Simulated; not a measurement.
# Geometry relaxation of In$_{4}$Sb$_{3}$As (part 1 of 2)

In$_{4}$Sb$_{3}$As (16 atoms in the cell), computed with DFT PBEsol, scalar-relativistic, plane waves, PAW, no spin polarisation.

The structure was built on a prototype by a generator; it need not be a known phase. Figures and captions count atoms from 1; the log counts them from 0 in places.

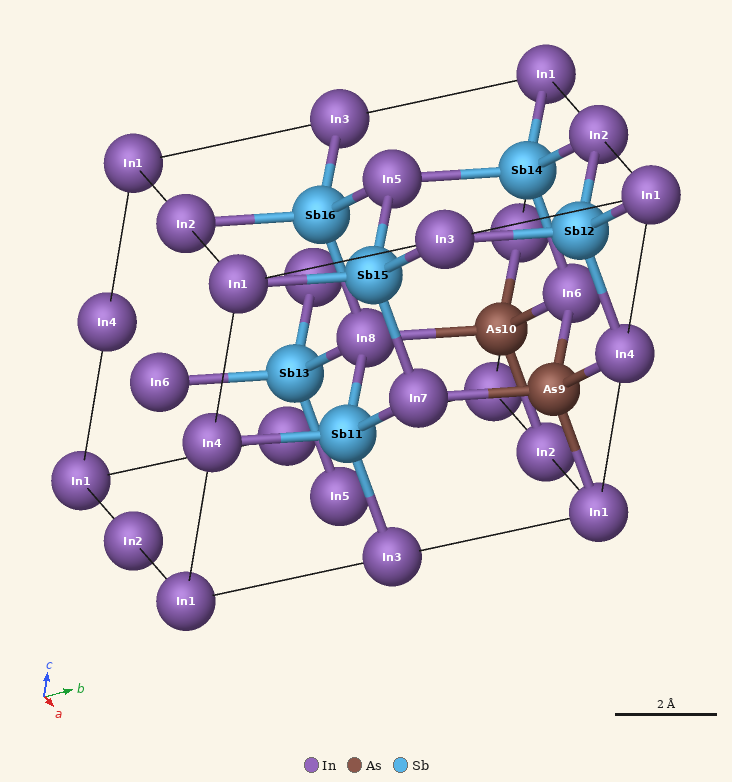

*The starting structure (ball-and-stick view of the cell of the calculation, seen slightly off an axis; atoms are numbered from 1 in the order of the input).*

### Input
```yaml
crystal:
  lattice:
    - [-6.36765, 6.36765, 0.0]
    - [-6.36765, 0.0, 6.36765]
    - [0.0, 6.36765, 6.36765]
  atoms:
    - { symbol: In, position: [0.0, 0.0, 0.0] }
    - { symbol: In, position: [0.5, 0.0, 0.0] }
    - { symbol: In, position: [0.0, 0.5, 0.0] }
    - { symbol: In, position: [0.0, 0.0, 0.5] }
    - { symbol: In, position: [0.5, 0.5, 0.0] }
    - { symbol: In, position: [0.5, 0.0, 0.5] }
    - { symbol: In, position: [0.0, 0.5, 0.5] }
    - { symbol: In, position: [0.5, 0.5, 0.5] }
    - { symbol: As, position: [0.875, 0.875, 0.375] }
    - { symbol: As, position: [0.375, 0.875, 0.375] }
    - { symbol: Sb, position: [0.875, 0.375, 0.375] }
    - { symbol: Sb, position: [0.875, 0.875, 0.875] }
    - { symbol: Sb, position: [0.375, 0.375, 0.375] }
    - { symbol: Sb, position: [0.375, 0.875, 0.875] }
    - { symbol: Sb, position: [0.875, 0.375, 0.875] }
    - { symbol: Sb, position: [0.375, 0.375, 0.875] }
basis:
  ecutwfc: 420
kpoints:
  mp_grid: { grid: [4, 4, 4] }
hamiltonian:
  xc: pbesol
scf:
  occupations: { method: gaussian, width: 0.1 }
output:
  forces: true
  stress: true
  eigenvalues: true
relax:
  adjacent_minimum: "off"
  f_tol: 0.05
  max_steps: 80
  cell: { stress_tol: 0.5 }
```

Hardware: 4 threads of Arm Neoverse V1, 24 GiB of memory available, shared host.

Launched with:
```bash
dft run input.yaml --threads 4 --pin off --max-ram 10240MiB --backend cpu --events-out ev --progress --plain --runs-dir out
```

### The program's output
```
Engine: dft, aarch64-unknown-linux-gnu
Pseudopotentials: kind: paw
Pseudopotential: In, paw, valence charge 13, recommended cutoff 420 eV (normal), In.paw
Pseudopotential: As, paw, valence charge 15, recommended cutoff 420 eV (normal), As.paw
Pseudopotential: Sb, paw, valence charge 15, recommended cutoff 420 eV (normal), Sb.paw
Functional definition: PBEsol
  exchange = pbesol_x
  correlation = pbesol_c
Crystal: 16 atoms, lattice volume = 516.378 Å³
Basis set: ecut = 420 eV, 10081 PW (Γ), exchange–correlation on 128×128×128 points (8 copies of the dense FFT grid, shifted against one another)
Bands: 135, of which v1, the nominal top of the filled ones, is band 112 counted from 1 (111 counted from 0)
Symmetry: 8 space group operations
Space group: Amm2 (ITA 38), of the structure as read, at distance tolerance 8.0e-5 Å
k-points: 18 of 64 (time reversal used)
Non-local potential: In, projectors of the file, l = 0: 2, l = 1: 2, l = 2: 2, l = 3: 2
Non-local potential: As, projectors of the file, l = 0: 2, l = 1: 2, l = 2: 3, l = 3: 1
Non-local potential: Sb, projectors of the file, l = 0: 2, l = 1: 2, l = 2: 2, l = 3: 2
PAW form: soft (Blöchl's): semilocal exchange-correlation on the pseudo side does not see the compensation charge
PAW frozen core: In, regenerated for the run's functional, and the local potential with it (the file was generated under x = pbe(κ = 0.804, μ = 0.2195149727645171), c = pbe(β = 0.06672455060314922))
PAW frozen core: As, regenerated for the run's functional, and the local potential with it (the file was generated under x = pbe(κ = 0.804, μ = 0.2195149727645171), c = pbe(β = 0.06672455060314922))
PAW frozen core: Sb, regenerated for the run's functional, and the local potential with it (the file was generated under x = pbe(κ = 0.804, μ = 0.2195149727645171), c = pbe(β = 0.06672455060314922))
PAW one-centre angular grid: In, 590 points (default); XC on 64 Gauss nodes
PAW one-centre angular grid: As, 590 points (default); XC on 64 Gauss nodes
PAW one-centre angular grid: Sb, 590 points (default); XC on 64 Gauss nodes
Initial density: superposition of atomic densities (neutral atoms: chi_scale 0, normalization atom), corrected by the library's trained network
Initial wavefunctions: pseudopotential atomic-orbital guess
Functional: x = pbesol(κ = 0.804, μ = 0.12345679012345678), c = pbesol(β = 0.046)
SCF iter   1: F=—  HF=-92278.957261 eV  |F-HF|=—  |Δ(HF+E_count)|=         —  Δρ=4.01e-3  dr2=1.34e-1  ethr=1.77e-3  ⟨swp⟩=6.6  Hψ=9994  notcnv=0  defer=4
preconditioner: auto → Resta (q_TF=auto, 2.374 Å⁻¹)  ε∞=3.2  [insulator: Δε(μ)=0.298 eV  Ē_g=13.319 eV  σ=0.100 eV  W_gap=0.65  n_scr=112 (ndim 8)  ℏωp=19.6 eV  f_vac=0.111  D(μ)=0.49/eV (n_scr^D=0)  ε∞_Penn≈3.2]
SCF iter   2: F=—  HF=-92278.914633 eV  |F-HF|=—  |Δ(HF+E_count)|=   4.26e-2  Δρ=1.75e-3  dr2=2.64e-2  ethr=5.96e-5  ⟨swp⟩=2.1  Hψ=3305  notcnv=0  defer=6
SCF iter   3: F=—  HF=-92278.911354 eV  |F-HF|=—  |Δ(HF+E_count)|=   3.28e-3  Δρ=4.55e-4  dr2=2.33e-3  ethr=1.18e-5  ⟨swp⟩=2.0  Hψ=4146  notcnv=0  defer=6
SCF iter   4: F=—  HF=-92278.911766 eV  |F-HF|=—  |Δ(HF+E_count)|=   4.12e-4  Δρ=2.32e-4  dr2=5.51e-4  ethr=1.04e-6  ⟨swp⟩=2.0  Hψ=4142  notcnv=0  defer=6
SCF iter   5: F=—  HF=-92278.912215 eV  |F-HF|=—  |Δ(HF+E_count)|=   4.49e-4  Δρ=5.91e-5  dr2=3.02e-5  ethr=2.46e-7  ⟨swp⟩=2.0  Hψ=4146  notcnv=0  defer=6
SCF iter   6: F=—  HF=-92278.911887 eV  |F-HF|=—  |Δ(HF+E_count)|=   3.28e-4  Δρ=2.72e-5  dr2=4.07e-6  ethr=1.35e-8  ⟨swp⟩=2.0  Hψ=4146  notcnv=0  defer=6
SCF iter   7: F=—  HF=-92278.911888 eV  |F-HF|=—  |Δ(HF+E_count)|=   4.98e-7  Δρ=6.72e-6  dr2=2.22e-7  ethr=1.82e-9  ⟨swp⟩=2.0  Hψ=4146  notcnv=0  defer=6
SCF iter   8: F=-92278.911888 eV  HF=-92278.911888 eV  |F-HF|=1.01e-8  |Δ(HF+E_count)|=   4.84e-7  Δρ=2.08e-6  dr2=3.03e-8  ethr=4.46e-11  ⟨swp⟩=12.2  Hψ=12469  notcnv=0
SCF 1 converged in 8 iterations: F = -92278.911888 eV  dr2 = 3.03e-8
  greatest PAW one-centre occupation: 0.999 electrons in one spin orbital (limit 2), on the As atom at site 9 (counted from 0), in its partial waves of l = 2
relax step   1: F+E_penalty+E_count = -92278.91188800 eV  Δ(F+E_penalty+E_count) = +0.000e0 eV  max|allowed force component| = 1.007e0 eV/Å  Δτ_max = 0.0000 Å  P = +1.299 GPa  Ω = 516.378 Å³  (8 SCF iters, dr2 threshold 1.00e-7 eV, accepted)
Crystal: 16 atoms, lattice volume = 535.125 Å³
Basis set: ecut = 420 eV, 10429 PW (Γ), exchange–correlation on 128×128×128 points (8 copies of the dense FFT grid, shifted against one another)
Initial density: handed on by an earlier stage of this run
Initial wavefunctions: those handed on with the density
iter 1 solved again at ethr=1.28e-4 eV; its pass at ethr=3.10e-3 eV (dr2=2.86e-1 eV) is discarded
SCF iter   1: F=—  HF=-92279.171907 eV  |F-HF|=—  |Δ(HF+E_count)|=         —  Δρ=7.24e-3  dr2=2.90e-1  ethr=1.28e-4  ⟨swp⟩=1.9  Hψ=11708  notcnv=0
preconditioner: auto → Resta (q_TF=auto, 2.360 Å⁻¹)  ε∞=3.1  [insulator: Δε(μ)=0.187 eV  Ē_g=13.216 eV  σ=0.100 eV  W_gap=0.51  n_scr=112 (ndim 8)  ℏωp=19.3 eV  f_vac=0.105  D(μ)=0.51/eV (n_scr^D=0)  ε∞_Penn≈3.1]
SCF iter   2: F=—  HF=-92279.099280 eV  |F-HF|=—  |Δ(HF+E_count)|=   7.26e-2  Δρ=3.33e-3  dr2=5.46e-2  ethr=1.28e-4  ⟨swp⟩=2.4  Hψ=4114  notcnv=0
preconditioner: auto → Kerker (q_TF=auto, 2.360 Å⁻¹)  [metal: Δε(μ)=0.037 eV  Ē_g=13.196 eV  σ=0.100 eV  W_gap=0.21  n_scr=112 (ndim 8)  ℏωp=19.3 eV  f_vac=0.103  D(μ)=0.67/eV (n_scr^D=0)]
SCF iter   3: F=—  HF=-92279.089110 eV  |F-HF|=—  |Δ(HF+E_count)|=   1.02e-2  Δρ=1.05e-3  dr2=1.57e-2  ethr=2.44e-5  ⟨swp⟩=2.1  Hψ=3630  notcnv=0
SCF iter   4: F=—  HF=-92279.087148 eV  |F-HF|=—  |Δ(HF+E_count)|=   1.96e-3  Δρ=3.00e-4  dr2=3.43e-3  ethr=7.01e-6  ⟨swp⟩=1.8  Hψ=2600  notcnv=0
SCF iter   5: F=—  HF=-92279.086957 eV  |F-HF|=—  |Δ(HF+E_count)|=   1.92e-4  Δρ=1.64e-4  dr2=5.89e-4  ethr=1.53e-6  ⟨swp⟩=2.5  Hψ=3474  notcnv=0
SCF iter   6: F=—  HF=-92279.086607 eV  |F-HF|=—  |Δ(HF+E_count)|=   3.50e-4  Δρ=6.53e-5  dr2=8.55e-5  ethr=2.63e-7  ⟨swp⟩=2.0  Hψ=4486  notcnv=0  defer=1
SCF iter   7: F=—  HF=-92279.086605 eV  |F-HF|=—  |Δ(HF+E_count)|=   1.52e-6  Δρ=3.97e-5  dr2=3.04e-5  ethr=3.82e-8  ⟨swp⟩=2.0  Hψ=4434  notcnv=0  defer=1
SCF iter   8: F=—  HF=-92279.086608 eV  |F-HF|=—  |Δ(HF+E_count)|=   2.70e-6  Δρ=2.13e-5  dr2=6.16e-6  ethr=1.36e-8  ⟨swp⟩=2.0  Hψ=4403  notcnv=0  defer=1
SCF iter   9: F=-92279.086611 eV  HF=-92279.086611 eV  |F-HF|=3.14e-7  |Δ(HF+E_count)|=   3.32e-6  Δρ=7.97e-6  dr2=5.12e-7  ethr=7.14e-10  ⟨swp⟩=8.9  Hψ=10074  notcnv=0
SCF 2 converged in 9 iterations: F = -92279.086611 eV  dr2 = 5.12e-7
relax step   2: F+E_penalty+E_count = -92279.08661132 eV  Δ(F+E_penalty+E_count) = -1.747e-1 eV  max|allowed force component| = 6.993e-1 eV/Å  Δτ_max = 0.1953 Å  P = -0.576 GPa  Ω = 535.125 Å³  energy of the carried Pulay correction = -3.640e-3 eV  (9 SCF iters, dr2 threshold 1.60e-6 eV, accepted)
Crystal: 16 atoms, lattice volume = 529.020 Å³
Basis set: ecut = 420 eV, 10401 PW (Γ), exchange–correlation on 128×128×128 points (8 copies of the dense FFT grid, shifted against one another)
iter 1 solved again at ethr=1.70e-5 eV; its pass at ethr=3.10e-3 eV (dr2=3.80e-2 eV) is discarded
SCF iter   1: F=—  HF=-92279.255397 eV  |F-HF|=—  |Δ(HF+E_count)|=         —  Δρ=3.00e-3  dr2=3.73e-2  ethr=1.70e-5  ⟨swp⟩=2.3  Hψ=12989  notcnv=0
preconditioner: auto → Resta (q_TF=auto, 2.364 Å⁻¹)  ε∞=3.1  [insulator: Δε(μ)=0.215 eV  Ē_g=13.238 eV  σ=0.100 eV  W_gap=0.54  n_scr=112 (ndim 8)  ℏωp=19.4 eV  f_vac=0.095  D(μ)=0.49/eV (n_scr^D=0)  ε∞_Penn≈3.1]
SCF iter   2: F=—  HF=-92279.245789 eV  |F-HF|=—  |Δ(HF+E_count)|=   9.61e-3  Δρ=1.37e-3  dr2=7.52e-3  ethr=1.67e-5  ⟨swp⟩=2.0  Hψ=3718  notcnv=0
SCF iter   3: F=—  HF=-92279.244076 eV  |F-HF|=—  |Δ(HF+E_count)|=   1.71e-3  Δρ=3.73e-4  dr2=8.80e-4  ethr=3.36e-6  ⟨swp⟩=2.0  Hψ=2665  notcnv=0
SCF iter   4: F=—  HF=-92279.243658 eV  |F-HF|=—  |Δ(HF+E_count)|=   4.18e-4  Δρ=7.12e-5  dr2=5.12e-5  ethr=3.93e-7  ⟨swp⟩=2.0  Hψ=3007  notcnv=0
SCF iter   5: F=—  HF=-92279.243669 eV  |F-HF|=—  |Δ(HF+E_count)|=   1.06e-5  Δρ=3.53e-5  dr2=9.24e-6  ethr=2.28e-8  ⟨swp⟩=2.0  Hψ=4445  notcnv=0
SCF iter   6: F=—  HF=-92279.243675 eV  |F-HF|=—  |Δ(HF+E_count)|=   5.88e-6  Δρ=1.34e-5  dr2=1.52e-6  ethr=7.14e-10  ⟨swp⟩=6.8  Hψ=11963  notcnv=0
SCF iter   7: F=-92279.243675 eV  HF=-92279.243675 eV  |F-HF|=1.39e-7  |Δ(HF+E_count)|=   2.79e-7  Δρ=3.54e-6  dr2=9.67e-8  ethr=6.78e-10  ⟨swp⟩=5.0  Hψ=8415  notcnv=0
SCF 3 converged in 7 iterations: F = -92279.243675 eV  dr2 = 9.67e-8
relax step   3: F+E_penalty+E_count = -92279.24367504 eV  Δ(F+E_penalty+E_count) = -1.571e-1 eV  max|allowed force component| = 4.120e-2 eV/Å  Δτ_max = 0.0826 Å  P = -0.111 GPa  Ω = 529.020 Å³  energy of the carried Pulay correction = -2.469e-3 eV  (7 SCF iters, dr2 threshold 1.60e-6 eV, accepted)
Initial wavefunctions: pseudopotential atomic-orbital guess (no wavefunctions were taken with the density)
iter 1 solved again at ethr=2.62e-7 eV; its pass at ethr=3.10e-3 eV (dr2=5.87e-4 eV) is discarded
SCF iter   1: F=—  HF=-92279.246380 eV  |F-HF|=—  |Δ(HF+E_count)|=         —  Δρ=3.24e-5  dr2=1.05e-6  ethr=2.62e-7  ⟨swp⟩=3.0  Hψ=15947  notcnv=0
preconditioner: auto → Resta (q_TF=auto, 2.364 Å⁻¹)  ε∞=3.1  [insulator: Δε(μ)=0.243 eV  Ē_g=13.237 eV  σ=0.100 eV  W_gap=0.56  n_scr=112 (ndim 8)  ℏωp=19.4 eV  f_vac=0.096  D(μ)=0.49/eV (n_scr^D=0)  ε∞_Penn≈3.1]
SCF iter   2: F=—  HF=-92279.246028 eV  |F-HF|=—  |Δ(HF+E_count)|=   3.52e-4  Δρ=1.53e-5  dr2=2.46e-7  ethr=4.67e-10  ⟨swp⟩=2.0  Hψ=4444  notcnv=0
SCF iter   3: F=—  HF=-92279.246030 eV  |F-HF|=—  |Δ(HF+E_count)|=   1.46e-6  Δρ=3.76e-6  dr2=2.55e-8  ethr=1.10e-10  ⟨swp⟩=2.0  Hψ=2990  notcnv=0
SCF iter   4: F=-92279.246030 eV  HF=-92279.246030 eV  |F-HF|=8.44e-10  |Δ(HF+E_count)|=   8.49e-8  Δρ=5.51e-7  dr2=3.27e-9  ethr=7.14e-12  ⟨swp⟩=8.1  Hψ=9993  notcnv=0
SCF 4 converged in 4 iterations: F = -92279.246030 eV  dr2 = 3.27e-9
relax step   4: F+E_penalty+E_count = -92279.24603002 eV  Δ(F+E_penalty+E_count) = -2.355e-3 eV  max|allowed force component| = 4.119e-2 eV/Å  Δτ_max = 0.0000 Å  P = -0.114 GPa  Ω = 529.020 Å³  stress off target by 1.54e-1 GPa  SCF on the basis re-selected at this cell (its energy is not comparable with the rows above)  (4 SCF iters)
```

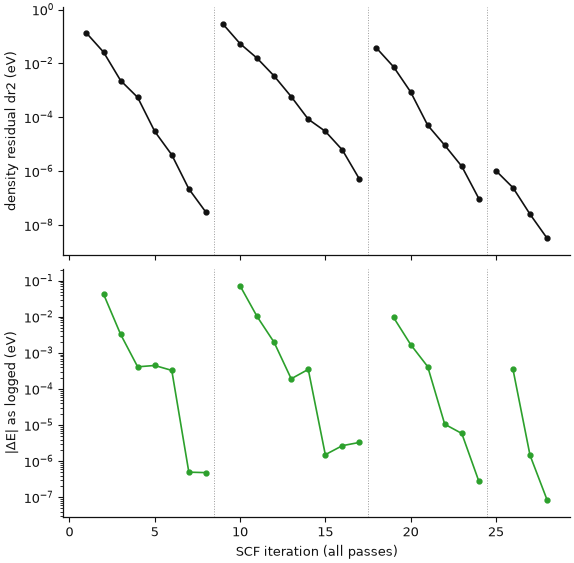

*Convergence of the self-consistent field: density residual dr2 and size of the energy change against the SCF iteration. The dotted lines part the SCF passes of the relaxation: geometry steps, rejected trials and re-solves on a re-selected basis.*

The passes take 8, 9, 7 and 4 iterations.

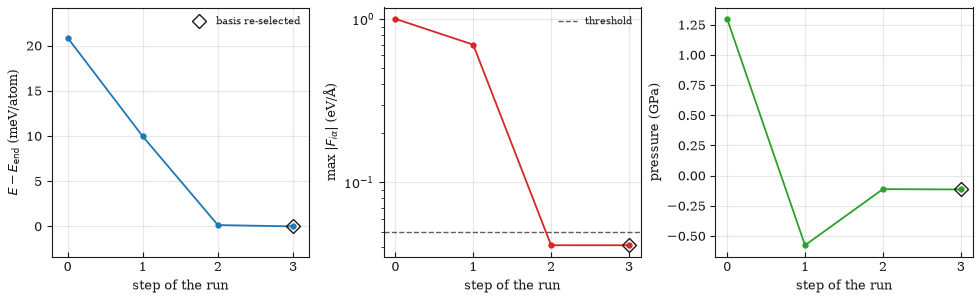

*Progress of the relaxation, step by step (the first geometry is step 0 here and step 1 in the log).*

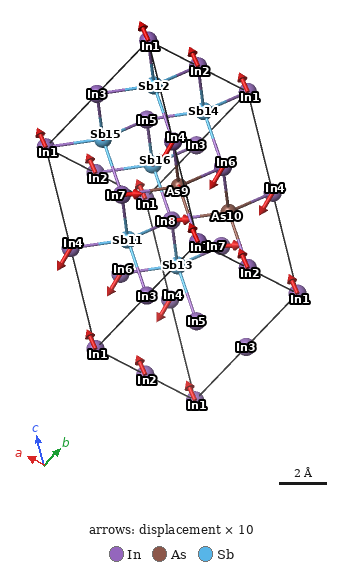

*The starting structure with the displacements (without the part carried along by the change of the cell) as red arrows, magnified 10 times (ball-and-stick view of the cell of the calculation, seen at an oblique angle).*

The largest moves relative to the cell, 0.11 Å, are those of In4 and In6. Largest moves by element: In 0.11 Å, Sb 0.01 Å, As 0.01 Å. The volume changes by +2.4 %, with a 9.005 → 9.086 Å (+0.9 %), b = c 9.005 → 9.075 Å (+0.8 %). Among the contacts that change: In4–Sb11 2.757 → 2.843 Å, In1–As9 2.757 → 2.682 Å, In1–Sb15 2.757 → 2.818 Å, In1–Sb12 2.757 → 2.810 Å. Among the angles that change: In4–As10–In6 109.5° → 113.8°, As9–In6–As10 109.5° → 113.8°, In2–Sb16–In8 109.5° → 113.7°. The space group stays Amm2 (No. 38). After 2 geometry steps the energy has fallen by 20.7 meV per atom. The largest force component goes from 1 to 0.041 eV/Å. Pressure: 1.30 GPa at the start and −0.11 GPa at the end. A last SCF at the same geometry on a re-selected plane-wave basis shifts the energy by −0.1 meV per atom. (Atoms are counted from 1 in the order of the input.)

```
basis re-selected at this cell: Δ(F+E_penalty+E_count) = -2.355e-3 eV, ΔP = -0.003 GPa vs the last step (what re-selecting the basis moved, of the pressure what is left beyond the Pulay correction that the steps carried, after the strain that the cell walked since its last selection, with what the two solves' SCF thresholds leave and, on support functions, any second-order correction that the steps lacked; it is no measure of the basis error at this ecutwfc). This SCF's stress stands 1.54e-1 GPa from its target on what of the cell is left free (relax.cell.stress_tol is 5.00e-1 GPa) and its largest allowed force component is 4.12e-2 eV/Å (relax.f_tol is 5.00e-2 eV/Å): within both
SCF converged after 4 iterations
Free energy (F): -92279.246030 eV
Harris-Foulkes:  -92279.246030 eV  (|F-HF|=8.44e-10)
Internal energy: -92279.243601 eV  (E = F + TS)
E sigma→0 (E₀):  -92279.244816 eV
Entropy (-TS):   -0.002429 eV (-0.152 meV/atom)
Fermi energy:    7.162275 eV
--- Per-component energies (eV) ---
  E_band       = -2268.250169
  E_kinetic    = 3398.470798
  E_local      = -26073.895078  (includes V_loc(G=0)·N_el)
  E_nonlocal   = 3798.726654
  E_hartree    = 11540.616417
  E_xc         = -2686.704399
  E_vxc        = -1533.258421  (∫ρ·V_xc dr)
  E_paw        = -63264.051887  (= ΣΔE_a)
  E_vpaw       = -4939.523473  (= ΣTr[D̂ρ^β])
  E_aug_tail   = 0.000206  (compensation charges beyond the density's cutoff)
  E_ewald      = -18998.217532
  E_core_change = 5.811219  (= ΣΔE_core)
  E_smearing   = -0.002429  (= −TS)
  E_closure    = 0.000000  (closes the sum)
  Σ components = -92279.246030   (vs F -92279.246030, Δ=0.00e0)
--- Forces (eV/Å), atoms counted from 1 ---
  atom   1  In     0.01353017     0.01353017     0.02710034
  atom   2  In     0.01353017     0.01353017     0.02710034
  atom   3  In     0.00000000     0.00000000    -0.01493484
  atom   4  In    -0.00000000     0.00000000     0.03335823
  atom   5  In     0.00000000     0.00000000    -0.01493484
  atom   6  In    -0.00000000     0.00000000     0.03335823
  atom   7  In    -0.01353017    -0.01353017     0.02710034
  atom   8  In    -0.01353017    -0.01353017     0.02710034
  atom   9  As    -0.00000000    -0.00000000    -0.04119328
  atom  10  As    -0.00000000    -0.00000000    -0.04119328
  atom  11  Sb     0.02021853     0.02021853    -0.00943327
  atom  12  Sb    -0.02021853    -0.02021853    -0.00943327
  atom  13  Sb     0.02021853     0.02021853    -0.00943327
  atom  14  Sb    -0.02021853    -0.02021853    -0.00943327
  atom  15  Sb     0.00000000    -0.00000000    -0.01256285
  atom  16  Sb     0.00000000    -0.00000000    -0.01256285
  max |Σ_I F_I| component: 2.82e-6 eV/Å
--- Stress (GPa, compression-positive) ---
       -0.135877      -0.018521       0.000000
       -0.018521      -0.135877       0.000000
        0.000000       0.000000      -0.070556
  P = ⅓ Tr σ = -0.1141 GPa (-1.141 kbar)
--- Band table (eV; the first three rows and the last of 18) ---
```

Cost: the PBEsol cell relaxation behind this (16 atoms in its input) took 3.3 min on 4 threads of Arm Neoverse V1. The machine was shared, and the program was a development build.
